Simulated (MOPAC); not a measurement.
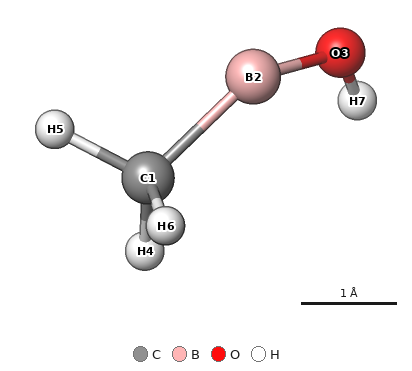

*The structure as given in the input (ball-and-stick view, seen at a tilt; atoms are numbered from 1 in the order of the input).*

CH₄BO: frequency calculation (part 1 of 2)

The run: frequency calculation of CH₄BO, multiplicity 2. Method and program: MNDOD, unrestricted (MOPAC 23.2.5).

The geometry was optimised with MNDOD.

Input file (run.mop)
```
MNDOD UHF THERMO(298,598,100) LET FORCE DOUBLET AUX(PRECISION=6) T=10M THREADS=1
CH4BO

C     -0.673579 +1     0.449938 +1    -0.268731 +1
B      0.799164 +1     0.306785 +1     0.202294 +1
O      1.580565 +1    -0.647369 +1     0.614744 +1
H     -1.233079 +1    -0.508430 +1    -0.256379 +1
H     -0.677888 +1     0.850655 +1    -1.301974 +1
H     -1.189416 +1     1.171229 +1     0.396012 +1
H      1.347067 +1    -1.561169 +1     0.712444 +1
```

Launched with:
```bash
mopac run.mop
```

The program's output
```
MOPAC v23.2.5
MNDOD CALCULATION RESULTS

 *  MNDOD      - The MNDOD Hamiltonian to be used
 *  DOUBLET    - SPIN STATE DEFINED AS A DOUBLET
 *  UHF        - UNRESTRICTED HARTREE-FOCK CALCULATION
 *  LET        - OVERRIDE SOME SAFETY CHECKS
 *  FORCE      - FORCE CALCULATION SPECIFIED
 *  THREADS=1  - MULTI-THREADING NOT USED
 *  AUX        - OUTPUT AUXILIARY INFORMATION
 *  THERMO     - THERMODYNAMIC QUANTITIES TO BE CALCULATED
MNDOD UHF THERMO(298,598,100) LET FORCE DOUBLET AUX(PRECISION=6) T=10M THREADS=1
 CH4BO

   ATOM   CHEMICAL          X               Y               Z
  NUMBER   SYMBOL      (ANGSTROMS)     (ANGSTROMS)     (ANGSTROMS)

     1       C         -0.67357900  *   0.44993800  *  -0.26873100  *
     2       B          0.79916400  *   0.30678500  *   0.20229400  *
     3       O          1.58056500  *  -0.64736900  *   0.61474400  *
     4       H         -1.23307900  *  -0.50843000  *  -0.25637900  *
     5       H         -0.67788800  *   0.85065500  *  -1.30197400  *
     6       H         -1.18941600  *   1.17122900  *   0.39601200  *
     7       H          1.34706700  *  -1.56116900  *   0.71244400  *

          CARTESIAN COORDINATES

    NO.       ATOM           X           Y           Z

     1         C         -0.6736      0.4499     -0.2687
     2         B          0.7992      0.3068      0.2023
     3         O          1.5806     -0.6474      0.6147
     4         H         -1.2331     -0.5084     -0.2564
     5         H         -0.6779      0.8507     -1.3020
     6         H         -1.1894      1.1712      0.3960
     7         H          1.3471     -1.5612      0.7124

           Empirical Formula: C H4 O B  =     7 atoms

      MOLECULAR POINT GROUP   :   Cs

 DOUBLET STATE CALCULATION

          UHF CALCULATION, NO. OF ALPHA ELECTRONS =    9
                           NO. OF BETA  ELECTRONS =    8

          HEAT OF FORMATION =     -51.622280 KCALS/MOLE

          CARTESIAN COORDINATE DERIVATIVES

   NUMBER  ATOM         X            Y            Z

     1       C     -0.026200    -0.016464     0.017560
     2       B      0.043706     0.055086     0.009376
     3       O     -0.078579     0.087044    -0.027557
     4       H      0.008334    -0.033274     0.004851
     5       H      0.011602     0.037648    -0.069391
     6       H      0.028103     0.018738     0.050519
     7       H      0.013035    -0.148779     0.014642

 DIPOLE           X         Y         Z       TOTAL
 POINT-CHG.    -0.175     0.827     0.001     0.846
 HYBRID        -0.512     1.085     0.001     1.200
 SUM           -0.687     1.913     0.002     2.032

          GRADIENT NORM =   0.23364

          MOLECULAR WEIGHT =   42.85

          ROTATIONAL CONSTANTS IN CM(-1)

          A =    2.60484409   B =    0.27054240   C =    0.25733306

           PRINCIPAL MOMENTS OF INERTIA IN UNITS OF 10**(-40)*GRAM-CM**2

          A =       10.7469   B =      103.4736   C =      108.7851

          ORIENTATION OF MOLECULE IN FORCE CALCULATION

    NO.       ATOM         X         Y         Z

     1          C      -1.3572   -0.3714   -0.0000
     2          B       0.1956   -0.3714   -0.0000
     3          O       1.1498    0.5121   -0.0000
     4          H      -1.7958    0.6480   -0.0037
     5          H      -1.7117   -0.9075    0.9028
     6          H      -1.7113   -0.9139   -0.8993
     7          H       1.0422    1.4542    0.0009

    FIRST DERIVATIVES WILL BE USED IN THE CALCULATION OF SECOND DERIVATIVES

          ESTIMATED TIME TO COMPLETE CALCULATION =        0.16 SECONDS

    FOR POINT-GROUP Cs   THERE ARE   2 UNIQUE SYMMETRY FUNCTIONS.

 STEP:   1 TIME =     0.00 SECS, INTEGRAL =      0.00 TIME LEFT:    599.99
 STEP:   2 TIME =     0.00 SECS, INTEGRAL =      0.00 TIME LEFT:    599.99
 STEP:   3 TIME =     0.00 SECS, INTEGRAL =      0.01 TIME LEFT:    599.99
 STEP:   4 TIME =     0.00 SECS, INTEGRAL =      0.01 TIME LEFT:    599.98
 STEP:   5 TIME =     0.00 SECS, INTEGRAL =      0.02 TIME LEFT:    599.98
 STEP:   6 TIME =     0.00 SECS, INTEGRAL =      0.02 TIME LEFT:    599.98
 STEP:   7 TIME =     0.00 SECS, INTEGRAL =      0.02 TIME LEFT:    599.98
 STEP:   8 TIME =     0.00 SECS, INTEGRAL =      0.02 TIME LEFT:    599.98
 STEP:   9 TIME =     0.00 SECS, INTEGRAL =      0.02 TIME LEFT:    599.98
 STEP:  10 TIME =     0.00 SECS, INTEGRAL =      0.02 TIME LEFT:    599.98
 STEP:  11 TIME =     0.00 SECS, INTEGRAL =      0.02 TIME LEFT:    599.98
 STEP:  12 TIME =     0.00 SECS, INTEGRAL =      0.02 TIME LEFT:    599.97
 STEP:  13 TIME =     0.00 SECS, INTEGRAL =      0.02 TIME LEFT:    599.97
 STEP:  14 TIME =     0.00 SECS, INTEGRAL =      0.02 TIME LEFT:    599.97
 STEP:  15 TIME =     0.00 SECS, INTEGRAL =      0.03 TIME LEFT:    599.97
 STEP:  16                       INTEGRAL =      0.03 TIME LEFT:    599.97
 STEP:  17                       INTEGRAL =      0.03 TIME LEFT:    599.97
 STEP:  18                       INTEGRAL =      0.03 TIME LEFT:    599.97
 STEP:  19 TIME =     0.00 SECS, INTEGRAL =      0.03 TIME LEFT:    599.97
 STEP:  20 TIME =     0.00 SECS, INTEGRAL =      0.03 TIME LEFT:    599.96
 STEP:  21 TIME =     0.00 SECS, INTEGRAL =      0.03 TIME LEFT:    599.96

(To convert to Hartree/Bohr^2, multiply by (10^(-21) x N x a0^2)/(4.184 x 627.51) =  0.0642)

           FORCE MATRIX IN MILLIDYNES/ANGSTROM

                  C  1       B  2       O  3       H  4       H  5       H  6
 ------------------------------------------------------------------------------
     C    1  13.987212
     B    2   3.647891  13.336155
     O    3   0.748055   9.143718  14.583809
     H    4   5.181906   0.572893   0.042605   6.019209
     H    5   5.296611   0.473780   0.082882   0.587098   6.111775
     H    6   5.296313   0.472499   0.083726   0.587507   0.590991   6.111775
     H    7   0.163662   1.270991   7.909769   0.033294   0.020554   0.020557

                  H  7
 ------------------
     H    7   8.581410

          HEAT OF FORMATION =     -51.622280 KCALS/MOLE

          ZERO POINT ENERGY      34.955 KCAL/MOL

           NORMAL COORDINATE ANALYSIS (Total motion = 1 Angstrom)

   Root No.       1         2         3         4         5         6         7         8

                 1 A"      1 A'      2 A"      2 A'      3 A"      3 A'      4 A'      5 A'

                 104.4     400.3     513.4     855.9     871.3     886.0    1090.7    1388.3

           1   -0.0000   -0.0499   -0.0000   -0.0408    0.0000    0.0894   -0.0734   -0.0722
           2    0.0000   -0.0417    0.0000   -0.0536   -0.0000    0.0055    0.0454   -0.0161
           3   -0.0115   -0.0000    0.0027    0.0000   -0.0655   -0.0000   -0.0000   -0.0000
           4    0.0000   -0.0492    0.0000    0.0237    0.0000   -0.0299    0.1031   -0.0013
           5   -0.0000    0.1103   -0.0000    0.0042   -0.0000    0.0236   -0.0929   -0.0086
           6    0.0791    0.0001    0.0619   -0.0000    0.0600    0.0000   -0.0000    0.0001
           7    0.0000    0.0625    0.0000    0.0113   -0.0000   -0.0954   -0.0188    0.0052
           8   -0.0000   -0.0222    0.0000    0.0228    0.0000   -0.0237    0.0338    0.0050
           9   -0.0251    0.0000   -0.0643   -0.0000   -0.0141    0.0000    0.0000   -0.0000
          10    0.0000   -0.2228    0.0000    0.2580   -0.0000    0.1143   -0.3157    0.2157
          11   -0.0000   -0.1199    0.0001    0.0850   -0.0001    0.0195   -0.0753    0.0978
          12    0.1845   -0.0001   -0.0724    0.0001    0.1016   -0.0000   -0.0001   -0.0003
          13   -0.0629    0.0449   -0.1359   -0.1994    0.3195    0.1023    0.0288    0.2879
          14   -0.1931   -0.1069    0.0033    0.0551    0.0010    0.0075   -0.0290    0.0524
          15   -0.1529    0.0003   -0.0542   -0.0077    0.0800    0.0087   -0.0031    0.1631
          16    0.0629    0.0450    0.1359   -0.1995   -0.3194    0.1023    0.0289    0.2879
          17    0.1932   -0.1069   -0.0032    0.0552   -0.0012    0.0074   -0.0291    0.0522
          18   -0.1528   -0.0004   -0.0542    0.0078    0.0801   -0.0088    0.0030   -0.1630
          19   -0.0000    0.2630    0.0001    0.1935   -0.0001    0.4514    0.3253    0.0005
          20    0.0001    0.0005   -0.0002    0.0379   -0.0000    0.0238    0.0523    0.0033
          21   -0.1913   -0.0000    0.5060    0.0000    0.1001   -0.0000   -0.0001   -0.0002

   Root No.       9        10        11        12        13        14        15

                 4 A"      6 A'      7 A'      8 A'      5 A"      9 A'     10 A'

                1425.3    1429.6    1724.9    3255.4    3273.2    3332.5    3902.2

           1   -0.0000    0.0240   -0.0649    0.0071   -0.0000    0.0228   -0.0004
           2    0.0000   -0.0431   -0.0039   -0.0539    0.0000    0.0091    0.0008
           3   -0.0439   -0.0000    0.0000   -0.0001   -0.0573   -0.0000    0.0000
           4   -0.0000    0.0018    0.2805   -0.0002   -0.0000    0.0031   -0.0007
           5   -0.0000    0.0055    0.2204   -0.0019   -0.0000    0.0006   -0.0057
           6   -0.0019   -0.0000    0.0000    0.0001   -0.0017    0.0002   -0.0000
           7    0.0000   -0.0016   -0.1213    0.0003    0.0000   -0.0002    0.0053
           8   -0.0000   -0.0027   -0.1390    0.0003   -0.0000   -0.0002   -0.0552
           9    0.0002    0.0000   -0.0000    0.0000   -0.0001   -0.0001   -0.0000
          10    0.0001   -0.1994    0.0179   -0.2252    0.0000   -0.0877   -0.0023
          11   -0.0001   -0.1103    0.0285    0.5124    0.0000    0.2357   -0.0004
          12    0.4299   -0.0000    0.0000   -0.0000   -0.0244   -0.0006    0.0001
          13   -0.1348   -0.0387   -0.0233    0.0684   -0.1547   -0.1065    0.0015
          14    0.2161    0.3054   -0.0065    0.0733   -0.2322   -0.1734   -0.0002
          15    0.0539    0.1761   -0.0097   -0.1629    0.3634    0.2968   -0.0005
          16    0.1348   -0.0387   -0.0233    0.0685    0.1548   -0.1063    0.0015
          17   -0.2161    0.3056   -0.0064    0.0729    0.2321   -0.1741   -0.0000
          18    0.0537   -0.1760    0.0097    0.1629    0.3635   -0.2965    0.0004
          19    0.0000   -0.0039   -0.2812    0.0011    0.0000    0.0003   -0.0738
          20   -0.0000   -0.0020   -0.1259    0.0001   -0.0000    0.0004    0.9295
          21    0.0035    0.0000    0.0000   -0.0001   -0.0001   -0.0006    0.0004

           MASS-WEIGHTED COORDINATE ANALYSIS (NORMAL COORDINATES)

   Root No.       1         2         3         4         5         6         7         8

                 1 A"      1 A'      2 A"      2 A'      3 A"      3 A'      4 A'      5 A'

                 104.4     400.3     513.4     855.9     871.3     886.0    1090.7    1388.3

           1   -0.0000   -0.2608   -0.0000   -0.2716    0.0000    0.4350   -0.3458   -0.4226
           2    0.0001   -0.2177    0.0001   -0.3569   -0.0001    0.0268    0.2140   -0.0946
           3   -0.0753   -0.0002    0.0144    0.0002   -0.3937   -0.0001   -0.0001   -0.0001
           4    0.0000   -0.2436    0.0000    0.1499    0.0001   -0.1381    0.4610   -0.0075
           5   -0.0002    0.5466   -0.0001    0.0263   -0.0001    0.1088   -0.4154   -0.0479
           6    0.4906    0.0003    0.3164   -0.0002    0.3418    0.0001   -0.0000    0.0005
           7    0.0000    0.3768    0.0000    0.0867   -0.0001   -0.5357   -0.1024    0.0350
           8   -0.0000   -0.1341    0.0000    0.1748    0.0003   -0.1332    0.1839    0.0337
           9   -0.1894    0.0000   -0.3999   -0.0002   -0.0980    0.0000    0.0002   -0.0001
          10    0.0000   -0.3371    0.0000    0.4974   -0.0000    0.1610   -0.4311    0.3661
          11   -0.0001   -0.1815    0.0001    0.1639   -0.0002    0.0275   -0.1028    0.1659
          12    0.3497   -0.0001   -0.1129    0.0003    0.1769   -0.0000   -0.0002   -0.0005
          13   -0.1192    0.0680   -0.2120   -0.3844    0.5560    0.1442    0.0393    0.4885
          14   -0.3659   -0.1617    0.0052    0.1061    0.0017    0.0105   -0.0396    0.0889
          15   -0.2898    0.0004   -0.0845   -0.0148    0.1392    0.0123   -0.0042    0.2768
          16    0.1191    0.0681    0.2120   -0.3847   -0.5559    0.1442    0.0395    0.4886
          17    0.3661   -0.1618   -0.0050    0.1064   -0.0020    0.0105   -0.0398    0.0885
          18   -0.2896   -0.0007   -0.0845    0.0151    0.1393   -0.0123    0.0041   -0.2766
          19   -0.0000    0.3980    0.0001    0.3730   -0.0001    0.6360    0.4442    0.0009
          20    0.0001    0.0008   -0.0003    0.0731   -0.0000    0.0336    0.0715    0.0056
          21   -0.3625   -0.0000    0.7892    0.0001    0.1743   -0.0001   -0.0001   -0.0004

   Root No.       9        10        11        12        13        14        15

                 4 A"      6 A'      7 A'      8 A'      5 A"      9 A'     10 A'

                1425.3    1429.6    1724.9    3255.4    3273.2    3332.5    3902.2
```

Timing: the MOPAC run behind this (7 atoms in its input) took 0.1 s of wall time on one thread of AMD EPYC 9R14 (Zen 4). The host was shared with other jobs, which can slow a run.
